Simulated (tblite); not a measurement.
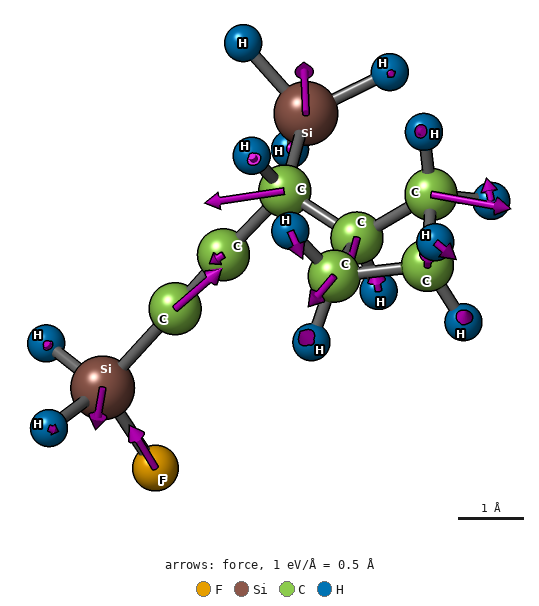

Starting geometry of C7H13FSi2 with the computed forces as purple arrows. Style: ball-and-stick. Shown from a free direction.

Level of theory: tblite, GFN2-xTB geometry optimisation, gas phase. 

Question: Is this structure relaxed? If not, where do the atoms go?

Answer: It isn't relaxed: the largest force vector, on a C atom, is 2.63 eV/Å. The final displacements have little in common with the starting forces (cosine between the two patterns 0.15). An H atom moves most after the best rigid fit: 0.90 Å. By element the largest moves are H 0.90 Å, C 0.44 Å, F 0.43 Å, Si 0.35 Å. Among the contacts that change: C–Si 1.833 → 1.921 Å, F–Si 1.692 → 1.614 Å, C–C 1.460 → 1.527 Å, C–C 1.479 → 1.539 Å. Among the angles between lasting bonds that change: H–C–H 118.9° → 108.8°, C–C–H 120.9° → 112.8°, H–C–H 116.5° → 108.5°. Among other motions, torsion angles change about C–Si by about 35°. After 110 geometry steps the energy has fallen by 0.963 eV.

The GFN2-xTB geometry optimisation behind this (23 atoms in its input) took 2 s of wall time on one thread of Arm Neoverse N1, with a peak memory of 0.18 GiB. The host was shared with other jobs, which can slow a run.
